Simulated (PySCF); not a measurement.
# Cl2FHMg, a complex of two parts: interaction energy, part 4 of 4

PySCF 2.14.0. Atoms count from 0, parts from 1. Earlier steps stand in the parts before.

### 10 Coupled-cluster interaction energy: CCSD(T) and MP2, 4.12 Å

What the job is given:

```
{"job": {"kind": "intercc", "basis": "aug-cc-pVDZ", "basis_mid": "aug-cc-pVTZ", "basis_large": "aug-cc-pVQZ"}, "charge": 0, "multiplicity": 1, "parts": [{"atoms": "0-2", "charge": 0, "multiplicity": 1}, {"atoms": "3-4", "charge": 0, "multiplicity": 1}]}
Cl     0.301164    -1.814991    -0.604057
Mg     0.143384     0.433164    -0.456811
Cl    -0.845659     2.323861    -0.039964
F      4.020478     0.057378    -1.787725
H      3.853611    -0.898972    -1.770230
```

Level: CCSD(T)/aug-cc-pVDZ and MP2/aug-cc-pVTZ, aug-cc-pVQZ counterpoise interaction energy, frozen core, gas phase.

The log of the run:

```text
part 1, own basis, geometry of the cluster: E = -1118.8217229713 (as before)

part 2, own basis, geometry of the cluster: E = -100.0558249086 (as before)

part 1, own basis, relaxed alone: E = -1118.8263954120 (as before)

part 2, own basis, relaxed alone: E = -100.0608782120 (as before)

cluster
final grid: 6584 points
cycle   1  E = -1218.8820360926  dE = -3.376e-04  |g| = 7.622e-03  |ddm| = 1.538e-01
cycle   2  E = -1218.8820626555  dE = -2.656e-05  |g| = 2.867e-03  |ddm| = 2.311e-02
cycle   3  E = -1218.8820662582  dE = -3.603e-06  |g| = 1.365e-03  |ddm| = 5.900e-03
cycle   4  E = -1218.8820671188  dE = -8.606e-07  |g| = 3.594e-04  |ddm| = 3.333e-03
cycle   5  E = -1218.8820671801  dE = -6.137e-08  |g| = 9.576e-05  |ddm| = 9.217e-04
cycle   6  E = -1218.8820671851  dE = -4.917e-09  |g| = 2.283e-05  |ddm| = 2.778e-04
cycle   7  E = -1218.8820671854  dE = -3.192e-10  |g| = 6.198e-06  |ddm| = 6.900e-05
converged SCF energy = -1218.8820671854

part 1 in the basis of the cluster
final grid: 6584 points
cycle   1  E = -1118.8217440285  dE = -2.107e-05  |g| = 7.185e-04  |ddm| = 1.036e-01
cycle   2  E = -1118.8217442942  dE = -2.657e-07  |g| = 9.870e-05  |ddm| = 1.300e-02
cycle   3  E = -1118.8217443005  dE = -6.312e-09  |g| = 7.710e-06  |ddm| = 2.239e-03
cycle   4  E = -1118.8217443006  dE = -4.957e-11  |g| = 1.317e-06  |ddm| = 1.540e-04
converged SCF energy = -1118.8217443006

part 2 in the basis of the cluster
final grid: 6584 points
cycle   1  E = -100.0558455473  dE = -2.062e-05  |g| = 8.954e-04  |ddm| = 9.111e-02
cycle   2  E = -100.0558458769  dE = -3.297e-07  |g| = 1.349e-04  |ddm| = 9.644e-03
cycle   3  E = -100.0558458860  dE = -9.021e-09  |g| = 1.176e-05  |ddm| = 1.516e-03
cycle   4  E = -100.0558458860  dE = -7.094e-11  |g| = 2.948e-06  |ddm| = 7.019e-05
converged SCF energy = -100.0558458860

Interaction energy (kcal/mol)
  counterpoise       -2.846
  uncorrected        -2.952
  dispersion part     0.000
  deformation         4.061
  binding             1.214

Decomposition of the uncorrected value (kcal/mol)
  electrostatic      -2.719
  Pauli               0.114
  orbital            -0.231
  dispersion          0.000
  correlation        -0.116

Charge of each part in the cluster: -0.000 0.000
part 1, own basis, geometry of the cluster: E = -1118.8292687342 (as before)

part 2, own basis, geometry of the cluster: E = -100.0631171170 (as before)

part 1, own basis, relaxed alone: E = -1118.8340118844 (as before)

part 2, own basis, relaxed alone: E = -100.0683486476 (as before)

cluster
final grid: 6584 points
cycle   1  E = -1218.8968330476  dE = -3.106e-04  |g| = 7.708e-03  |ddm| = 1.660e-01
cycle   2  E = -1218.8968593588  dE = -2.631e-05  |g| = 2.990e-03  |ddm| = 2.421e-02
cycle   3  E = -1218.8968629941  dE = -3.635e-06  |g| = 1.362e-03  |ddm| = 6.852e-03
cycle   4  E = -1218.8968639075  dE = -9.134e-07  |g| = 3.844e-04  |ddm| = 4.001e-03
cycle   5  E = -1218.8968639698  dE = -6.229e-08  |g| = 1.002e-04  |ddm| = 9.437e-04
cycle   6  E = -1218.8968639750  dE = -5.234e-09  |g| = 2.458e-05  |ddm| = 3.106e-04
cycle   7  E = -1218.8968639754  dE = -3.649e-10  |g| = 6.386e-06  |ddm| = 8.475e-05
converged SCF energy = -1218.8968639754

part 1 in the basis of the cluster
final grid: 6584 points
cycle   1  E = -1118.8292749164  dE = -6.100e-06  |g| = 3.673e-04  |ddm| = 9.263e-02
cycle   2  E = -1118.8292749795  dE = -6.309e-08  |g| = 4.355e-05  |ddm| = 8.030e-03
cycle   3  E = -1118.8292749806  dE = -1.143e-09  |g| = 3.081e-06  |ddm| = 1.042e-03
cycle   4  E = -1118.8292749806  dE = -3.183e-12  |g| = 5.595e-07  |ddm| = 5.680e-05
converged SCF energy = -1118.8292749806

part 2 in the basis of the cluster
final grid: 6584 points
cycle   1  E = -100.0631325282  dE = -1.542e-05  |g| = 6.989e-04  |ddm| = 1.122e-01
cycle   2  E = -100.0631326939  dE = -1.657e-07  |g| = 8.568e-05  |ddm| = 9.528e-03
cycle   3  E = -100.0631326971  dE = -3.162e-09  |g| = 9.939e-06  |ddm| = 1.158e-03
cycle   4  E = -100.0631326971  dE = -3.061e-11  |g| = 5.280e-06  |ddm| = 5.158e-05
converged SCF energy = -100.0631326971

Interaction energy (kcal/mol)
  counterpoise       -2.867
  uncorrected        -2.922
  dispersion part     0.000
  deformation         4.331
  binding             1.464

Decomposition of the uncorrected value (kcal/mol)
  electrostatic      -2.712
  Pauli               0.116
  orbital            -0.214
  dispersion          0.000
  correlation        -0.112

Charge of each part in the cluster: -0.000 0.000
part 1 in the basis of the cluster: E(HF) = -1118.788410083  E2 = -0.319247806  E(CCSD corr) = -0.343592031  (T) = -0.008715260
part 2 in the basis of the cluster: E(HF) = -100.028424331  E2 = -0.225547119  E(CCSD corr) = -0.228954644  (T) = -0.004408173
cluster: E(HF) = -1218.821325703  E2 = -0.544744399  E(CCSD corr) = -0.572446114  (T) = -0.013110755

Counterpoise interaction energy (kcal/mol)
  hf_small                  -2.818
  mp2_small                 -2.787
  ccsd_small                -2.755
  ccsdt_small               -2.747
  hf_large                  -2.796
  mp2_large                 -2.867
  hf_middle                 -2.809
  mp2_middle                -2.846
  scs_mp2_large             -2.794
  mp2_limit                 -2.891
  ccsdt_less_mp2             0.039
  ccsdt_limit_estimate      -2.852
  bsse_mp2_large             0.056
```

Wall time 3.3 min (1 thread of Arm Neoverse N1, shared host); peak memory 1.9 GiB.

Contacts at this geometry (a selection, picked against the atoms' radii; other short pairs can be missing):

```tsv
atoms	distance (Å)	kind (by distance and angle)	angle (°)
Cl0···F3	4.33	beyond van der Waals contact	–
```

Differences are taken before rounding.

```tsv
method	interaction energy (kcal/mol)	from CCSD(T), limit estimate (kcal/mol)
HF/aug-cc-pVDZ	-2.82	+0.03
MP2/aug-cc-pVDZ	-2.79	+0.06
CCSD/aug-cc-pVDZ	-2.76	+0.10
CCSD(T)/aug-cc-pVDZ	-2.75	+0.10
HF/aug-cc-pVQZ	-2.80	+0.06
MP2/aug-cc-pVQZ	-2.87	-0.02
SCS-MP2/aug-cc-pVQZ	-2.79	+0.06
MP2, extrapolated	-2.89	-0.04
CCSD(T), limit estimate	-2.85	0
```

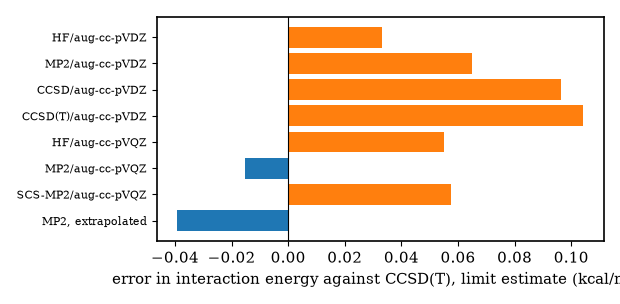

How far each level lands from CCSD(T), limit estimate.

These energies keep the parts at their geometry in the cluster; deforming them to it costs 4.33 kcal/mol (MP2).

### 11 The curve

Counterpoise interaction energies (kcal/mol):

```tsv
Mg1···F3 (Å)	HF	MP2 limit	CCSD(T) estimate	time
1.85	-12.96	-16.11	-15.60	3.4 min
1.96	-15.88	-19.14	-18.67	3.4 min
2.06	-16.79	-20.02	-19.59	3.7 min
2.16	-16.58	-19.65	-19.27	3.4 min
2.26	-15.77	-18.62	-18.28	3.4 min
2.57	-12.27	-14.28	-14.05	3.4 min
3.09	-7.41	-8.28	-8.18	3.4 min
4.12	-2.80	-2.89	-2.85	3.3 min
```

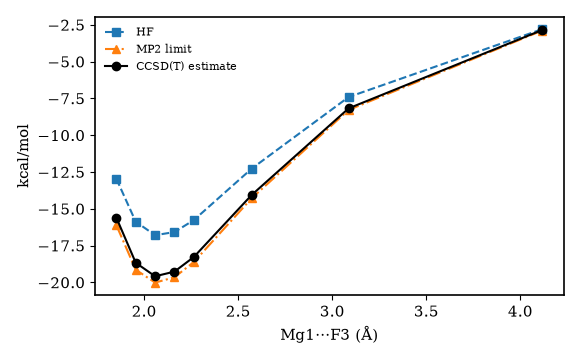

Interaction energy along the rigid scan.

### 12 Results

What follows sums up all 4 parts.

```
                            quantity                 value
                         point group                    Cs
rotational constants (main isotopes)  6.07, 1.48, 1.19 GHz
          CCSD(T) estimate at 1.85 Å       -15.60 kcal/mol
          CCSD(T) estimate at 1.96 Å       -18.67 kcal/mol
          CCSD(T) estimate at 2.06 Å       -19.59 kcal/mol
          CCSD(T) estimate at 2.16 Å       -19.27 kcal/mol
          CCSD(T) estimate at 2.26 Å       -18.28 kcal/mol
          CCSD(T) estimate at 2.57 Å       -14.05 kcal/mol
          CCSD(T) estimate at 3.09 Å        -8.18 kcal/mol
          CCSD(T) estimate at 4.12 Å        -2.85 kcal/mol
```

**Reading.** The start of the PBE0/def2-TZVPD relaxation was shaken at random by about 0.01 Å, so part of the energy gained, and of the first lengths quoted, undoes that. Over 23 steps the energy fell by 0.503 eV; of the close pairs, F3–H4 changed most, 2.134 to 0.971 Å. Along the rigid scan the CCSD(T) estimate is lowest at 2.06 Å (-19.59 kcal/mol), where MP2 at the limit misses it by -0.43 and Hartree-Fock by +2.79.
